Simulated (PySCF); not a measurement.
## Excited-state calculation, with input and output: CH7N3Si2

- system: CH7N3Si2
- method: TDDFT HF/def2-SVPD, vertical, gas phase, core orbitals frozen in the response (PySCF 2.14.0)

The geometry comes from this level: PBE0-D3(BJ)/def2-SVP.

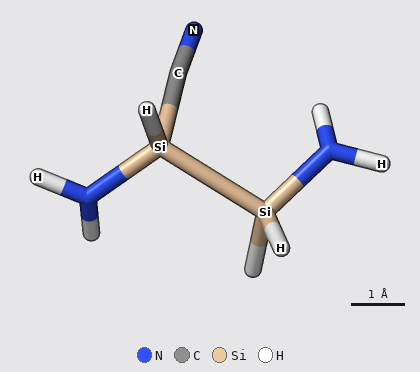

Figure 1. The input geometry (stick view, seen at a tilt).

Key numbers

| quantity | value |
| --- | --- |
| outcome | converged |
| total energy | −782.892832 hartree |
| HOMO | −10.76 eV |
| LUMO | 1.99 eV |
| dipole moment | 3.09 D |
| mean polarisability | 79.36 a.u. |
| vertical ionisation energy | 9.24 eV |
| lowest singlet excitation | 6.25 eV |
| hardware | 1 CPU thread, shared host |
| wall time | 50 s |
| peak memory | 0.72 GiB |

Input file
```
{"job": {"kind": "uv", "xc": "HF", "basis": "def2-SVPD", "ip": true}, "charge": 0, "multiplicity": 1}
N     -1.843496     1.437240     2.135508
C     -1.537690     0.625586     1.363068
Si    -0.881573    -0.617480     0.105108
N     -1.547857    -0.433226    -1.470222
Si     1.415039    -0.144616     0.133370
N      1.743049     0.375014     1.747575
H     -1.285106    -1.940499     0.655752
H     -1.235206     0.332578    -2.056593
H     -2.519163    -0.661464    -1.652198
H      1.670755     0.838450    -0.979499
H      2.230548    -1.358650    -0.172179
H      1.101554     1.015533     2.204985
H      2.694622     0.514974     2.067069
```

The first line tells a small driver script what to run in PySCF; the rest is the geometry in Å.

Launch command:
```bash
OMP_NUM_THREADS=1 python <driver script> task.json out
```

What the program printed
```
final grid: 105640 points
cycle   1  E = -782.7894715408  dE =  3.672e-01  |g| = 5.333e-01  |ddm| = 4.211e+00
cycle   2  E = -782.8572183328  dE = -6.775e-02  |g| = 3.860e-01  |ddm| = 1.230e+00
cycle   3  E = -782.8895985615  dE = -3.238e-02  |g| = 9.199e-02  |ddm| = 5.289e-01
cycle   4  E = -782.8926348948  dE = -3.036e-03  |g| = 2.303e-02  |ddm| = 2.082e-01
cycle   5  E = -782.8928124616  dE = -1.776e-04  |g| = 6.933e-03  |ddm| = 6.821e-02
cycle   6  E = -782.8928295651  dE = -1.710e-05  |g| = 2.185e-03  |ddm| = 1.533e-02
cycle   7  E = -782.8928316467  dE = -2.082e-06  |g| = 5.764e-04  |ddm| = 7.138e-03
cycle   8  E = -782.8928317995  dE = -1.528e-07  |g| = 1.413e-04  |ddm| = 1.745e-03
cycle   9  E = -782.8928318145  dE = -1.501e-08  |g| = 4.934e-05  |ddm| = 4.469e-04
cycle  10  E = -782.8928318177  dE = -3.156e-09  |g| = 2.808e-05  |ddm| = 1.250e-04
cycle  11  E = -782.8928318188  dE = -1.107e-09  |g| = 1.467e-05  |ddm| = 7.131e-05
cycle  12  E = -782.8928318191  dE = -3.590e-10  |g| = 4.923e-06  |ddm| = 5.106e-05
converged SCF energy = -782.8928318191

Static polarisability (au): isotropic 79.355, principal 68.605 81.544 87.916

Singlet excitations
state   eV       nm        f      main configurations
  1   6.2470    198.5   0.00121
  2   6.8373    181.3   0.01160   H->L 0.14, H-3->L+3 0.09
  3   6.8682    180.5   0.00543
  4   7.2198    171.7   0.00405   H->L 0.33, H->L+1 0.14
  5   7.6532    162.0   0.04788   H-1->L 0.24, H-2->L 0.22, H->L+1 0.18
  6   7.7885    159.2   0.03106   H->L+2 0.30, H->L+3 0.09
  7   8.1078    152.9   0.15912   H-2->L 0.32, H-1->L+1 0.17
  8   8.7163    142.2   0.14127   H->L+2 0.33, H->L+1 0.27
  9   8.7797    141.2   0.04147
 10   8.9148    139.1   0.01152   H-6->L 0.08

Triplet excitations (Tamm-Dancoff, eV): 4.9041 5.7629 5.7921 6.3086
Vertical ionisation energy (delta-SCF) = 9.2406 eV
```

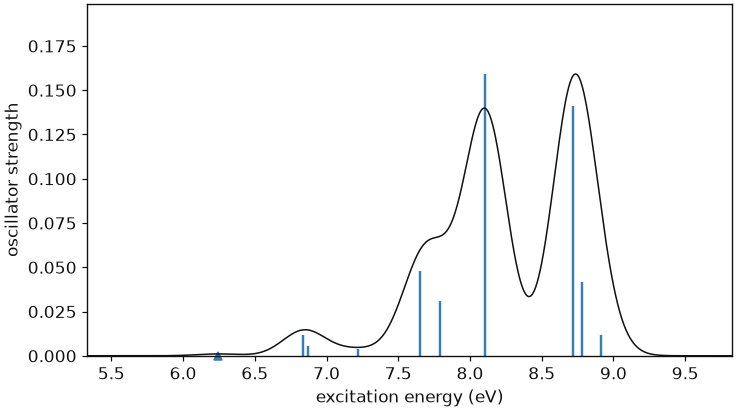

Figure 2. Computed excitations as sticks (degenerate states added up, dark ones marked on the axis), with a Gaussian envelope of 0.35 eV full width at half maximum, scaled to the tallest. Of the 10 states the lowest lies at 6.25 eV (f = 0.001); the strongest line is at 8.11 eV, or 153 nm (f = 0.159).

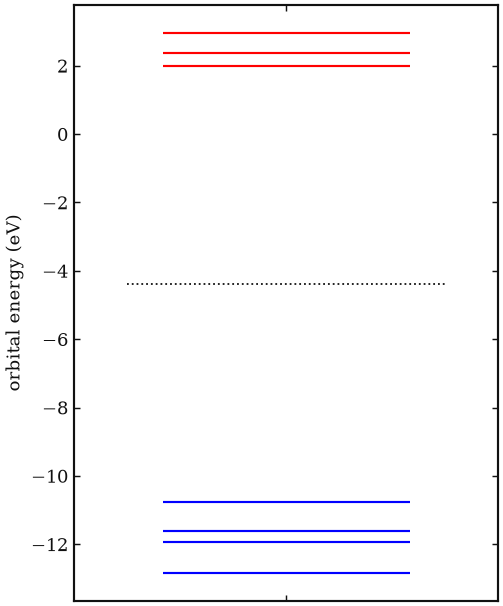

Figure 3. Orbital energies near the frontier; the dotted line parts filled from empty levels, and levels within 0.02 eV of each other stand side by side. Highest filled −10.76 eV, lowest empty 2.00 eV, 12.76 eV apart.

Hardware: one thread of Arm Neoverse V1. The machine was shared with other jobs.
